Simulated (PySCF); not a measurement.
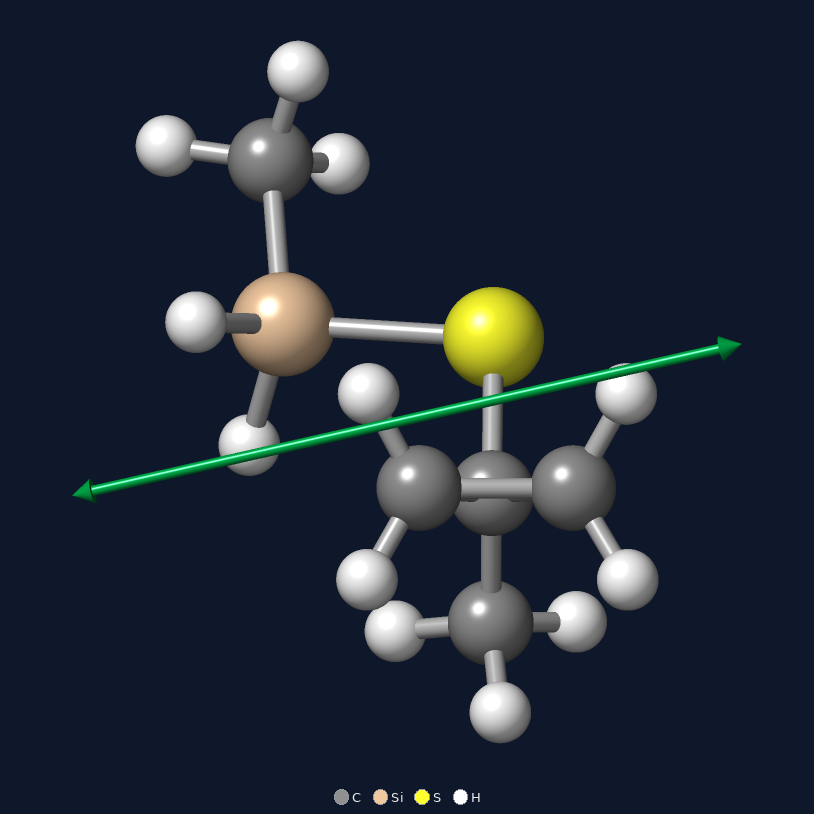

The double arrow shows the direction of the transition dipole to excited singlet state 7 (its length means nothing). The computed structure is the end point of a GFN2-xTB optimisation. No frequency run is at hand to confirm it as a minimum. Level of theory: TDDFT CAM-B3LYP/def2-SVPD, vertical, gas phase, core orbitals frozen in the response (PySCF 2.14.0).

### Where does the transition lie, and how strong is it?

7.43 eV (167 nm), oscillator strength 0.053, of mixed character, with the largest part HOMO → LUMO+4 (weight 0.44); transition dipole 1.37 D.

The geometry is semi-empirical. Around Si such bond lengths and angles can be off by a tenth of an ångström or more and by several degrees, and values that hang on the shape move with them.

Cost: the TDDFT CAM-B3LYP/def2-SVPD run behind this (19 atoms in its input) took 2 min of wall time on one thread of Arm Neoverse N1, with a peak memory of 1.1 GiB. The host was shared with other jobs.
